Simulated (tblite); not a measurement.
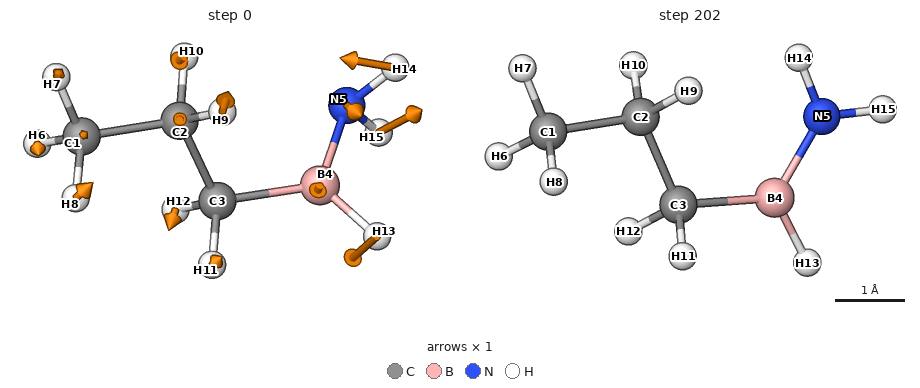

The structure of C₃H₁₀BN before (left) and after (right) a relaxation, at one scale. The orange arrows give the displacements, at their true length.

The picture is a ball-and-stick view, seen from a free direction.

Theory: tblite 0.8.0, GFN2-xTB geometry optimisation, gas phase. 

> What changed between the two?

Over 202 geometry steps the energy falls by 119.4 kJ/mol. The atom that moves furthest after the best rigid fit is H13 (1.33 Å). By element the largest moves are H 1.33 Å, N 0.57 Å, B 0.37 Å, C 0.22 Å. Near-neighbour distances that change, for instance: B4–N5 1.518 → 1.380 Å, N5–H14 1.035 → 1.007 Å, C1–H7 1.116 → 1.089 Å, C1–H6 1.113 → 1.088 Å. Among the angles between lasting bonds that change: B4–N5–H15 107.0° → 123.9°, B4–N5–H14 107.8° → 123.5°, H14–N5–H15 107.1° → 112.6°. Among other motions, groups turn about C3–B4 by about 60°. Cost: 1.4 s on 1 thread of Arm Neoverse N1 (shared host).
